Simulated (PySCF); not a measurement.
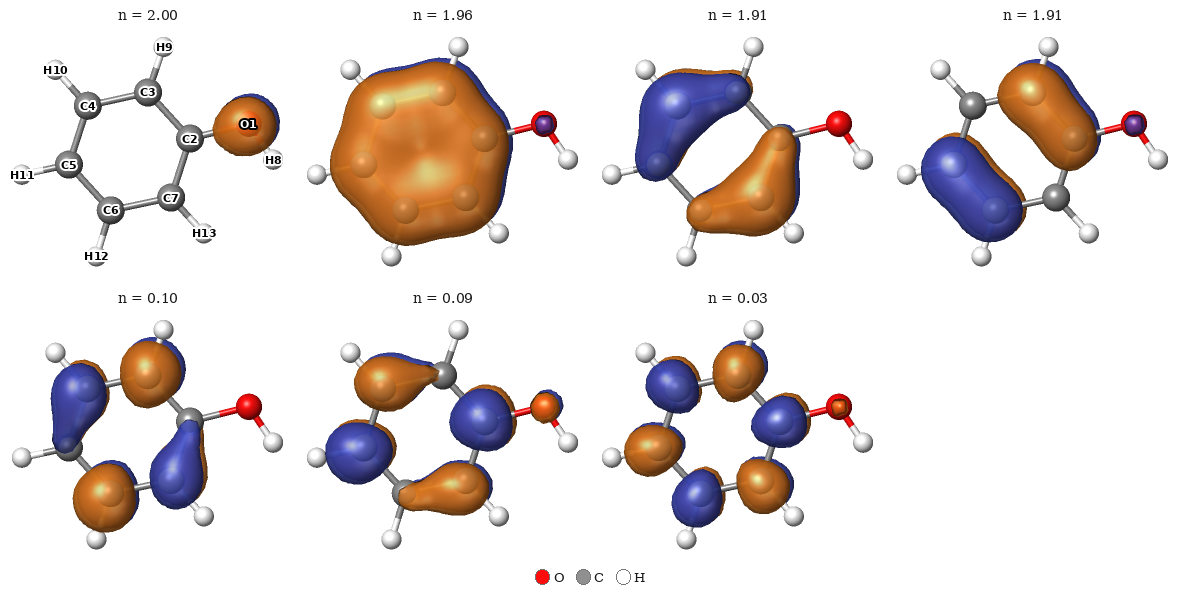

C6H6O, SMILES `Oc1ccccc1`. Natural orbitals of the π active space, CASSCF(8,7), singlet state, in order of falling occupation.

Computed with PySCF, 6-31+G* basis, geometry: GFN2-xTB. No frequency check shows the geometry to be a minimum.

> How multiconfigurational is the state?

The leading determinant weighs 0.89; the effective number of unpaired electrons, Σ n²(2−n)², is 0.14; the most occupied of the weakly occupied orbitals holds 0.10 e, as in an ordinary closed-shell π system. The active space lowers the energy by 1.92 eV against Hartree–Fock.

> Where does the lowest triplet lie relative to the singlet, at this geometry and within this active space?

4.41 eV above it by strongly contracted NEVPT2 (+3.99 eV by CASSCF); a small basis tends to put such gaps a few tenths of an eV too high. This is a vertical energy for π states alone; a state that uses lone pairs or σ orbitals may lie lower.

Time and hardware: the PySCF run behind this (13 atoms in its input) took 33 s on one thread of Intel Xeon 6975P-C (Granite Rapids). The host was shared with other jobs, which can slow a run.
